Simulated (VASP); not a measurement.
# K: K into a neighbouring K vacancy, part 2 of 5

Wanted: the minimum-energy path in K for this move: K into a neighbouring K vacancy.

VASP 6.6.1; PBEsol; plane waves and PAW (K_pv).

So far. Step 2 (Relax the host): The start already met the threshold, so nothing moved.

**3. Relax the start**

System of this step: K. The cell holds 53 atoms: 53 K. Its edges and angles: a = 15.690 Å, b = 15.690 Å, c = 15.690 Å, α = 90.0°, β = 90.0°, γ = 90.0°. It derives from K. Nearest the centre at fractional (0.083, 0.083, 0.083): K5 at 2.25 Å, K11 at 4.29 Å, K1 at 4.34 Å, K4 at 4.34 Å, K3 at 4.35 Å, K28 at 4.36 Å, K33 at 4.36 Å, K37 at 5.67 Å.

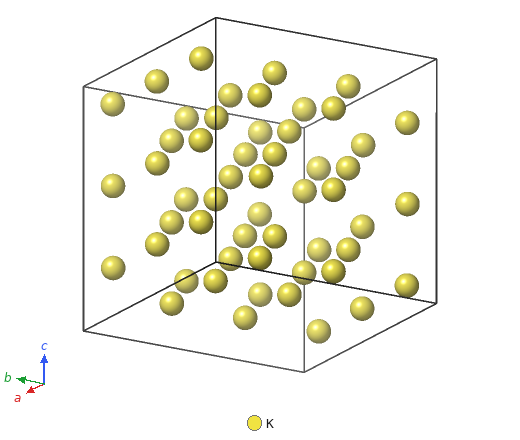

The cell of this step (potassium yellow).

A path needs two true minima; the start is relaxed with symmetry off.

The input, INCAR:

```
SYSTEM = K
PREC = Normal
ENCUT = 280
EDIFF = 1E-05
NELM = 120
ISMEAR = 1
SIGMA = 0.15
LREAL = Auto
ALGO = Fast
GGA = PS
NBANDS = 222
LORBIT = 11
LWAVE = .FALSE.
LCHARG = .FALSE.
KPAR = 6
IBRION = 2
NSW = 60
ISIF = 2
EDIFFG = -0.05
POTIM = 0.4
MAXMIX = 40
ISYM = 0
```

The input, POSCAR:

```
K
1.0
   15.6900000000      0.0000000000      0.0000000000
    0.0000000000     15.6900000000      0.0000000000
    0.0000000000      0.0000000000     15.6900000000
K
53
Direct
    0.3337738485      0.0010473144      0.0004212072
    0.6650055357      0.0011540546      0.0005689924
   -0.0006844528      0.3340740830      0.0004647194
    0.0003749299      0.0000362298      0.3340302268
    0.1657279107      0.1664590058      0.1660521105
    0.3340966809      0.3333839670     -0.0003727938
    0.3323366367     -0.0003278422      0.3333437121
    0.4996486897      0.1683162063      0.1679499354
    0.6632107553      0.3309254133     -0.0002227815
    0.6661285017      0.0002723301      0.3336103530
    0.8360329366      0.1652491769      0.1661853346
    0.0026039154      0.6674910172      0.0008452051
   -0.0006552025      0.3312325364      0.3335468002
    0.1668056267      0.4984354977      0.1657957595
    0.3332414994      0.6654623944     -0.0001252645
    0.0001217120      0.0000453617      0.6660212981
    0.1674235157      0.1678026348      0.5004089845
    0.3322903375      0.3342659685      0.3326941491
    0.5011206636      0.4986337955      0.1678323355
    0.6666410919      0.6650748899     -0.0004001268
    0.3334022973      0.0003477264      0.6654146742
    0.4985884346      0.1669210766      0.4994050355
    0.6669668651      0.3343014908      0.3312316286
    0.8336576011      0.5015610541      0.1662874100
    0.6656331236      0.0009588831      0.6669897343
    0.8344753130      0.1662266212      0.4981111303
   -0.0001402304      0.6660983708      0.3343216365
    0.1669134900      0.8312544943      0.1651431956
    0.0011265635      0.3341998279      0.6658505502
    0.1666653298      0.5005679714      0.5005970737
    0.3344502768      0.6669936082      0.3332124559
    0.4996700471      0.8346790858      0.1637975089
    0.1664899231      0.1667087318      0.8315164449
    0.3337575699      0.3325031472      0.6677660227
    0.4998399081      0.5008529678      0.5015536566
    0.6671547860      0.6655503874      0.3314030355
    0.8355683672      0.8331914694      0.1657889548
    0.5001838841      0.1664226752      0.8344195567
    0.6667099149      0.3333508599      0.6657557939
    0.8339318905      0.4986821329      0.5008488074
    0.8352758923      0.1647231536      0.8301896377
    0.0007863337      0.6699144651      0.6653907905
    0.1650724082      0.8340840904      0.4989283345
    0.1660216374      0.4995562556      0.8340114749
    0.3328166955      0.6670208832      0.6664416402
    0.4989233001      0.8329256516      0.4987885282
    0.5000083046      0.4985674108      0.8319402238
    0.6685238519      0.6665988729      0.6665979579
    0.8339853874      0.8327968680      0.4997086866
    0.8338752692      0.5003599947      0.8318555809
    0.1677289262      0.8325807075      0.8319871524
    0.4988521669      0.8328355062      0.8354076485
    0.8318348809      0.8335373816      0.8306082544
```

The input, KPOINTS:

```
Automatic mesh
0
Monkhorst-Pack
2 2 2
0 0 0
```

Potentials, in the order of the species: K_pv (PBE family, release 64).

Started as:

```sh
mpirun -np 6 vasp_std
```

Log:

```text
[banner, memory and clock lines left out]
running    6 mpi-ranks, on    1 nodes
 distrk:  each k-point on    1 cores,    6 groups
 distr:  one band on    1 cores,    1 groups

 POSCAR found type information on POSCAR K
 POSCAR found :  1 types and      53 ions
 [... a notice as in an earlier step ...]

 [... a notice as in an earlier step ...]

 LDA part: xc-table for (Slater+PW92), standard interpolation
 POSCAR, INCAR and KPOINTS ok, starting setup
 FFT: planning ... GRIDC
 FFT: planning ... GRID_SOFT
 FFT: planning ... GRID
 WAVECAR not read
 entering main loop
       N       E                     dE             d eps       ncg     rms          rms(c)
DAV:   1     0.105959351896E+04    0.10596E+04   -0.11860E+05  2368   0.817E+02
DAV:   2    -0.100011628104E+02   -0.10696E+04   -0.10426E+04  2016   0.203E+02
DAV:   3    -0.561327564692E+02   -0.46132E+02   -0.43755E+02  2080   0.285E+01
DAV:   4    -0.582042844783E+02   -0.20715E+01   -0.20443E+01  1992   0.448E+00
DAV:   5    -0.583355960900E+02   -0.13131E+00   -0.13115E+00  2120   0.859E-01    0.935E+00
RMM:   6    -0.581990904832E+02    0.13651E+00   -0.23139E-01  2041   0.728E-01    0.580E+00
RMM:   7    -0.581838831512E+02    0.15207E-01   -0.25563E-01  2060   0.956E-01    0.122E+00
RMM:   8    -0.581822867086E+02    0.15964E-02   -0.37543E-02  2061   0.365E-01    0.334E-01
RMM:   9    -0.581818284709E+02    0.45824E-03   -0.10482E-02  2008   0.201E-01    0.115E-01
RMM:  10    -0.581816521729E+02    0.17630E-03   -0.13127E-03  2048   0.747E-02    0.554E-02
RMM:  11    -0.581816061565E+02    0.46016E-04   -0.56391E-04  2070   0.408E-02    0.348E-02
RMM:  12    -0.581816499547E+02   -0.43798E-04   -0.11239E-04  1977   0.276E-02    0.101E-02
RMM:  13    -0.581816449331E+02    0.50216E-05   -0.27667E-05  1315   0.112E-02
   1 F= -.58181645E+02 E0= -.58218513E+02  d E =-.581816E+02
 curvature:   0.00 expect dE= 0.000E+00 dE for cont linesearch  0.000E+00
 trial: gam= 0.00000 g(F)=  0.110E-02 g(S)=  0.000E+00 ort = 0.000E+00 (trialstep = 0.100E+01)
 search vector abs. value=  0.110E-02
 bond charge predicted
       N       E                     dE             d eps       ncg     rms          rms(c)
DAV:   1    -0.581826677532E+02   -0.10178E-02   -0.66844E-02  1864   0.404E-01    0.109E-02
RMM:   2    -0.581827265039E+02   -0.58751E-04   -0.60304E-04  2057   0.502E-02    0.364E-03
RMM:   3    -0.581827357005E+02   -0.91966E-05   -0.99557E-05  1796   0.228E-02
   2 F= -.58182736E+02 E0= -.58219627E+02  d E =-.109077E-02
 ZBRENT: can't locate minimum, use default step
 trial-energy change:   -0.001091  1 .order   -0.001024   -0.001097   -0.000951
 step:   4.0000(harm=  7.5549)  dis= 0.00677  next Energy=   -58.185787 (dE=-0.414E-02)
 reached required accuracy - stopping structural energy minimisation
```

Wall time 4.5 min (6 MPI ranks of Intel Xeon Platinum 8259CL at 2.50GHz (Skylake/Cascade Lake), shared host); peak memory 7.2 GiB; 25 min of CPU time.

OUTCAR, selected parts (step 3):

```text
 Found      4 irreducible k-points:

   k-points           NKPTS =      4   k-points in BZ     NKDIM =      4   number of bands    NBANDS=    222

   dimension x,y,z NGX =    64 NGY =   64 NGZ =   64
   dimension x,y,z NGXF=   128 NGYF=  128 NGZF=  128

   ENCUT  =  280.0 eV  20.58 Ry    4.54 a.u.  21.41 21.41 21.41*2*pi/ulx,y,z

   NELECT =     371.0000    total number of electrons

 E-fermi :  -1.1802

 k-point     1 :       0.2500    0.2500    0.2500
  band No.  band energies     occupation
    ...
    181      -1.3789      2.06825
    182      -1.3606      2.07076
    183      -1.3580      2.07040
    184      -1.3542      2.06949
    185      -1.3017      1.98504
    186      -1.0981      0.21004
    187      -1.0950      0.18935
    188      -1.0924      0.17313
    189      -1.0744      0.07643
    190      -1.0739      0.07418
    ...

 k-point     2 :      -0.2500    0.2500    0.2500
  band No.  band energies     occupation
    ...
    181      -1.3791      2.06819
    182      -1.3604      2.07074
    183      -1.3583      2.07045
    184      -1.3553      2.06981
    185      -1.3003      1.98047
    186      -1.0966      0.19974
    187      -1.0958      0.19502
    188      -1.0926      0.17452
    189      -1.0755      0.08174
    190      -1.0744      0.07643
    ...

  Total       -1.2573564     -1.2611330     -1.2506334     -0.0015777      0.0037956      0.0158847
  in kB       -0.5215551     -0.5231216     -0.5187663     -0.0006544      0.0015744      0.0065890
  external PRESSURE =      -0.5211476 kB  Pullay stress =       0.0000000 kB

  energy-cutoff  :      280.00
  volume of cell :     3862.50
      direct lattice vectors                 reciprocal lattice vectors
    15.690000000  0.000000000  0.000000000     0.063734863  0.000000000  0.000000000
     0.000000000 15.690000000  0.000000000     0.000000000  0.063734863  0.000000000
     0.000000000  0.000000000 15.690000000     0.000000000  0.000000000  0.063734863

 POSITION                                       TOTAL-FORCE (eV/Angst)
 -----------------------------------------------------------------------------------
      5.23733      0.01644      0.00648         0.009808      0.000228     -0.002941
     10.43367      0.01808      0.00884        -0.006278     -0.000587     -0.002025
     15.67920      5.24221      0.00689        -0.001885      0.013561     -0.008846
      0.00610      0.00042      5.24158         0.004918     -0.003382      0.014968
      2.59951      2.61075      2.60442        -0.017685     -0.022786     -0.021652
      5.24183      5.23088     15.68422        -0.003527      0.002026      0.001521
      5.21448     15.68495      5.23002         0.002673      0.001939     -0.002711
      7.83925      2.64044      2.63535        -0.005660     -0.009534      0.004421
     10.40697      5.19288     15.68644         0.027269      0.015132     -0.001646
     10.45159      0.00410      5.23422         0.000815     -0.003853     -0.002922
     13.11762      2.59193      2.60621         0.005351     -0.019650     -0.026986
      0.04027     10.47184      0.01261        -0.013017     -0.025092     -0.014404
     15.68000      5.19798      5.23326         0.006385      0.021548     -0.002130
      2.61712      7.82085      2.60180        -0.001409      0.009227      0.010552
      5.22894     10.44080     15.68802         0.008567     -0.006189     -0.000022
      0.00213      0.00061     10.44880         0.005067     -0.002196     -0.024811
      2.62689      2.63276      7.85128         0.000518     -0.001321     -0.003157
      5.21375      5.24464      5.22036         0.002669      0.000116      0.008796
      7.86220      7.82388      2.63295        -0.008391      0.006914     -0.007526
     10.45948     10.43515     15.68369        -0.002512      0.001920     -0.000138
      5.23136      0.00524     10.44048         0.006331     -0.004814      0.002919
      7.82313      2.61932      7.83553         0.006431      0.007609     -0.003051
     10.46488      5.24497      5.19762         0.004112     -0.004714      0.012964
     13.08014      7.86881      2.60891         0.001056     -0.014497     -0.003244
     10.44359      0.01470     10.46449        -0.004859     -0.007814     -0.012715
     13.09239      2.60823      7.81601        -0.011306      0.003222      0.013979
     15.68796     10.45086      5.24538         0.003674     -0.004988     -0.003094
      2.61808     13.04375      2.59074        -0.018002      0.030269     -0.008206
      0.01739      5.24353     10.44711        -0.006288     -0.001249     -0.001344
      2.61526      7.85381      7.85419         0.006040     -0.002479     -0.004007
      5.24740     10.46484      5.22806        -0.002907     -0.006466     -0.001133
      7.83989     13.09552      2.57070         0.001334     -0.013226      0.016070
      2.61143      2.61484     13.04782        -0.017534     -0.018597      0.029402
      5.23660      5.21731     10.47699        -0.001215      0.007645     -0.005907
      7.84257      7.85814      7.86870         0.001798     -0.005476     -0.015794
     10.46748     10.44290      5.20020        -0.003916      0.009195      0.010435
     13.11048     13.07396      2.60031         0.010292      0.026412     -0.020018
      7.84763      2.61109     13.09143        -0.005295     -0.001879     -0.013488
[...]
-----------------------------------------------------------------------------------
    total drift:                                0.002699     -0.014850     -0.005581

  FREE ENERGIE OF THE ION-ELECTRON SYSTEM (eV)
  ---------------------------------------------------
  free  energy   TOTEN  =       -58.1827357005 eV

  energy  without entropy=      -58.2934105427  energy(sigma->0) =      -58.21962731

 total charge
# of ion       s       p       d       tot
------------------------------------------
    1        0.153   6.011   0.011   6.176
    2        0.153   6.011   0.011   6.175
    3        0.153   6.011   0.011   6.175
    4        0.154   6.012   0.011   6.177
    5        0.150   6.006   0.011   6.167
    6        0.151   6.015   0.012   6.178
    7        0.150   6.015   0.012   6.177
    8        0.151   6.014   0.012   6.177
    9        0.150   6.014   0.012   6.176
   10        0.150   6.014   0.012   6.176
   11        0.150   6.006   0.011   6.166
   12        0.153   6.012   0.011   6.176
   13        0.151   6.015   0.012   6.178
   14        0.150   6.014   0.012   6.176
   15        0.151   6.015   0.012   6.178
   16        0.154   6.012   0.011   6.177
   17        0.150   6.014   0.012   6.177
   18        0.151   6.013   0.012   6.176
   19        0.151   6.014   0.012   6.178
   20        0.150   6.014   0.012   6.176
   21        0.150   6.015   0.012   6.177
   22        0.151   6.014   0.012   6.176
   23        0.150   6.013   0.012   6.176
   24        0.150   6.013   0.012   6.175
   25        0.150   6.014   0.012   6.176
   26        0.150   6.014   0.012   6.176
   27        0.151   6.015   0.012   6.177
   28        0.150   6.006   0.011   6.167
   29        0.151   6.015   0.012   6.178
   30        0.151   6.014   0.012   6.176
   31        0.150   6.013   0.012   6.175
   32        0.150   6.013   0.012   6.175
   33        0.150   6.006   0.011   6.167
   34        0.151   6.014   0.012   6.177
   35        0.158   6.011   0.012   6.180
   36        0.150   6.013   0.012   6.175
   37        0.149   6.006   0.011   6.165
[...]
--------------------------------------------------
tot          7.991 318.658   0.630 327.279

[... 1 part as in an earlier step ...]

[... 5 further parts left out ...]
```

No atom moved by 0.005 Å in the relaxation.

Numbers from this step:

```yaml
electronic_cycles: 16
electrons: 371
free_energy_toten: -58.1827 eV
energy_at_zero_smearing: -58.2196 eV
fermi_energy: -1.180 eV
```

The run ended after 2 ionic steps, 0.001 eV below its first step, once the forces on the free atoms met EDIFFG = -0.05.

(Part 2 of 5 ends here.)

[Lines on the potential files, build, host, timing and source positions are cut from VASP's logs without a mark.]

[Logs are printed without paths, hosts, clocks, repeated set-up lines and the standing remarks that a program may print on its own settings, such as how far it seeks lower states.]

[Hosts, paths, dates, database ids (printed as entryN), source tags and the programs' standing remarks are cut or masked in the printed files.]

[Runs that stopped without an error message from VASP are left out.]
